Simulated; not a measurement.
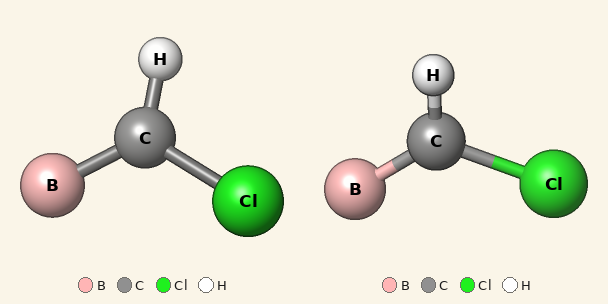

Simulated data, not a measurement (program: the program).

The same structure drawn twice, from different directions.

Charge −1, singlet.

### Which formula does it have?

CHBCl⁻, 4 atoms: 1 carbon, 1 hydrogen, 1 boron and 1 chlorine.

### How many bonds of each kind are drawn?

1 C–B, 1 C–Cl, 1 C–H. Sticks follow a distance rule.

Run time: the PBE0-D4/def2-TZVPD run behind this (4 atoms in its input) needed 12 s (wall time) on 2 threads of Arm Neoverse V2. The host was shared, and the program was a development build.
